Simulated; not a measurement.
C$_{8}$H$_{6}$BF$_{3}$Se

Input file:

```
crystal:
  periodic: [false, false, false]
  atoms:
    - symbol: C
      position_ang: [-4.546909, -1.442503, -0.626607]
    - symbol: C
      position_ang: [-3.417616, -1.614798, 0.375995]
    - symbol: C
      position_ang: [-2.140035, -1.116364, -0.096002]
    - symbol: C
      position_ang: [-1.060122, -0.696355, -0.492044]
    - symbol: C
      position_ang: [1.582945, -0.193862, -0.243555]
    - symbol: C
      position_ang: [2.782145, 0.288352, -0.720408]
    - symbol: C
      position_ang: [2.994574, 0.888899, -1.999348]
    - symbol: C
      position_ang: [2.037664, 1.081000, -2.956019]
    - symbol: B
      position_ang: [0.268030, -0.169529, -1.003010]
    - symbol: F
      position_ang: [-5.692256, -1.926666, -0.114025]
    - symbol: F
      position_ang: [-4.301513, -2.099587, -1.767606]
    - symbol: F
      position_ang: [-4.748950, -0.153579, -0.929360]
    - symbol: Se
      position_ang: [0.251201, 0.599560, -2.795428]
    - symbol: H
      position_ang: [-3.725440, -1.098558, 1.301959]
    - symbol: H
      position_ang: [-3.358068, -2.691033, 0.614450]
    - symbol: H
      position_ang: [1.598586, -0.625359, 0.765076]
    - symbol: H
      position_ang: [3.669636, 0.216303, -0.079192]
    - symbol: H
      position_ang: [4.010300, 1.225060, -2.236016]
    - symbol: H
      position_ang: [2.289627, 1.551204, -3.911491]
basis:
  gaussian:
    orbitals: def2-SVPD
hamiltonian:
  xc: pbe0
output: {forces: true, orbitals: {seedname: orbitals}}
```

Launched as:

```sh
dft run input.yaml --threads 8 --pin off --max-ram 13920MiB --events-out events.jsonl --progress --plain --runs-dir runs
```

Geometry: r2SCAN-D4/def2-SVP.

These are results of an electronic-structure code, isolated molecule in a Gaussian basis; Kohn-Sham density functional theory, functional PBE0, not measurements.

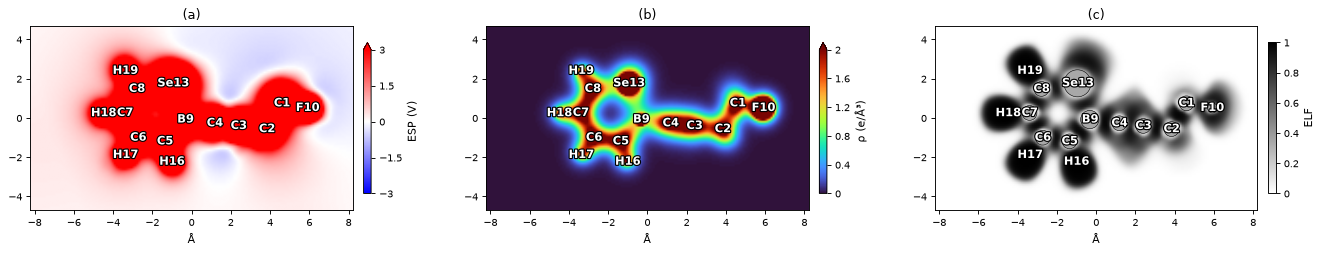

Figure 1. (a) molecular electrostatic potential; (b) total electron density; (c) ELF on the plane of atoms C7, C6 and H17. Grey discs cover the atomic cores in the ELF map.

Q: Read the bonding off the picture.

A:
- Atoms in the plane: C, B, F, Se and H.
- C–C (1.22 Å): ρ is about 2.6 e/Å³ halfway; the ELF peaks at about 0.85 between the atoms: a short, multiple covalent bond.
- C–F (1.34 Å): the density is about 2.3 e/Å³ at the midpoint, with its minimum of 1.8 e/Å³ about 0.5 Å from C; the ELF peaks at about 0.85 between the atoms; a shared but strongly polarised pair.
- C–B (1.52 Å): ρ at the midpoint is about 1.5 e/Å³; the ELF peaks at about 0.95 between the atoms: a covalent bond.
- C–Se (1.86 Å): the density is about 1.2 e/Å³ at the midpoint; the ELF peaks at about 0.90 between the atoms; a covalent bond.
- B–Se (1.95 Å): ρ is about 1 e/Å³ halfway, with its minimum of 0.88 e/Å³ about 0.6 Å from B; the ELF peaks at about 0.90 between the atoms (a covalent bond).
- The ELF also peaks beside F10 and Se13, away from the bonds: lone-pair regions.
- In this plane, outside the dense part of the molecule, the potential is most negative (−0.6 V) near C4.

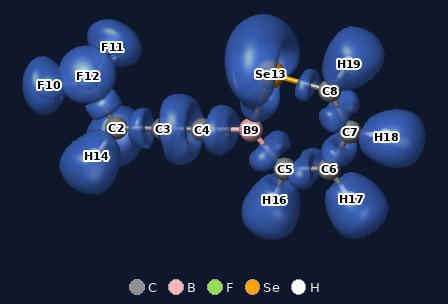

Figure 2. Isosurface of the electron localisation function at 0.75 (blue), seen at a tilt. Only the valence region is drawn (cores and ρ < 0.01 e/Å³ removed).

Q: Describe the localisation domains.

A: The ELF exceeds this value in two regions between bonded B–C atoms (shared pairs), six regions between bonded C–C atoms (shared pairs), one region between bonded C–Se atoms (shared pairs), six regions around hydrogen nuclei, three regions on F in which the atom's valence shell and bonds are merged and one region on Se in which the atom's valence shell and bonds are merged.

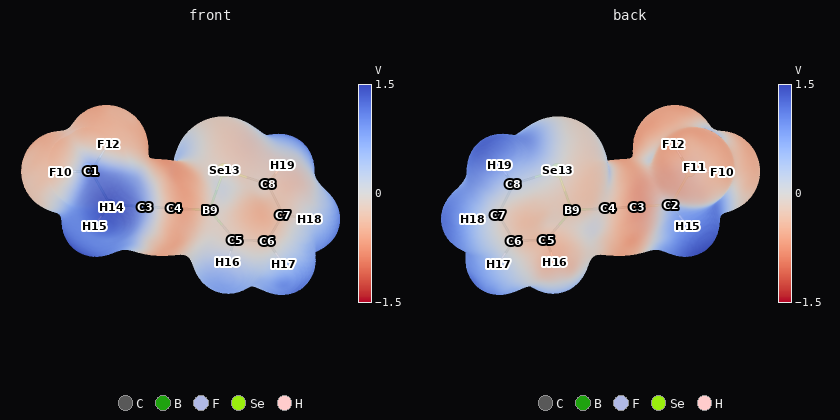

Figure 3. The molecular electrostatic potential painted on the density surface at 0.002 e/bohr³, seen from the front and from behind; the colour scale runs from red (negative) to blue (positive).

Q: Where is the surface potential most negative and most positive?

A: The most negative region (about −0.7 V) lies over C3 and C4, the most positive (about +1.4 V) over H14 and H15.

Q: How polar is the molecule by this calculation?

A: Its dipole moment is 2.95 D.

The run behind this (19 atoms in its input) took 15 s of wall time on 8 threads of Arm Neoverse V1. The host was shared, and the program was a development build.
